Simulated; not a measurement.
# Cu on the B site in BAs: how the atoms around it move

Cu on the B site in BAs, a crystal with space group F4̄3m: neutral, in a supercell of 54 atoms whose total spin moment was set to 2 μB. The atoms were relaxed with r²SCAN.

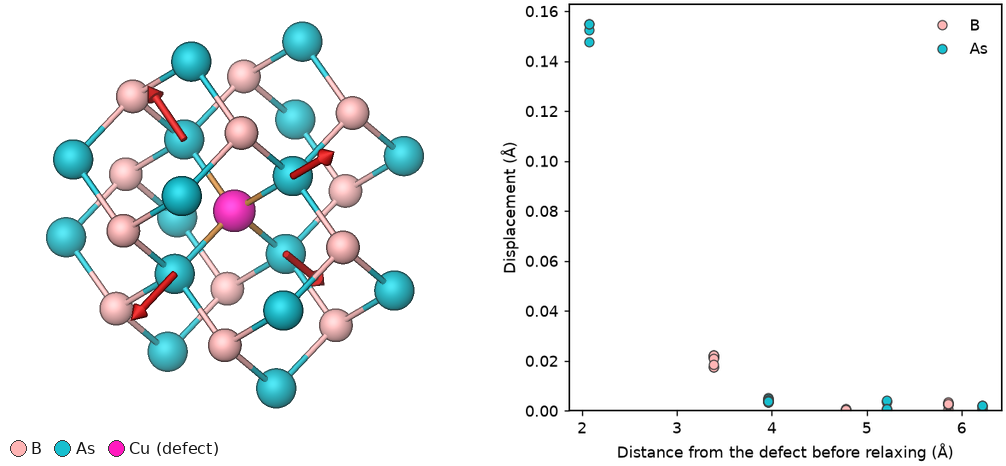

Left: the surroundings of the defect before relaxing, with arrows 10 times as long as the displacements. Right: how far each other atom moves.

The nearest neighbours of the Cu atom are four As. Their distance from it grows from 2.07 to 2.22 Å on average. The largest displacement of another atom is 0.15 Å; beyond 5.1 Å, half the shortest distance between a defect and its periodic image, no atom moves by more than 0.01 Å.

Run time: 7.2 min on 8 threads of Arm Neoverse V2, shared host (relaxation of atoms, r2SCAN, spin-polarised, CuB26As27, 54 atoms, k-mesh 2×2×2, cutoff 500 eV).
